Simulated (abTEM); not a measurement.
# Rocking curve of the 110 reflection of IrO₂

IrO₂ (space group P4₂/mnm, No. 136); a = 4.523 Å and c = 3.177 Å. A beam of 300 keV electrons is tilted in steps through the Bragg condition of 110 (1.0 on the axis, a tilt of 3.08 mrad), in a multislice simulation (abTEM) with the atoms at rest. It is also turned 46 mrad off the zone axis [001], so that at the Bragg condition 60 % or more of the intensity stays in the row of reflections through the direct beam and 110.

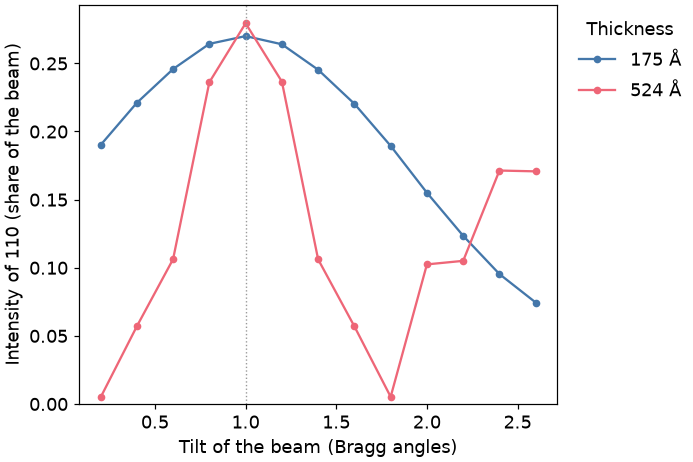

Behind 175 Å the curve is a single broad hump of 27 %. Behind 524 Å the highest value shown is 28 %, at the Bragg condition. The potential includes the change by bonding. With free atoms alone the curve for 524 Å would differ by up to 2 % of its highest value; such differences let electron diffraction measure bonding.

Cost of the run (abTEM, rocking curves, IrO2): 49 s of wall time on 1 thread of Arm Neoverse N1, shared host.
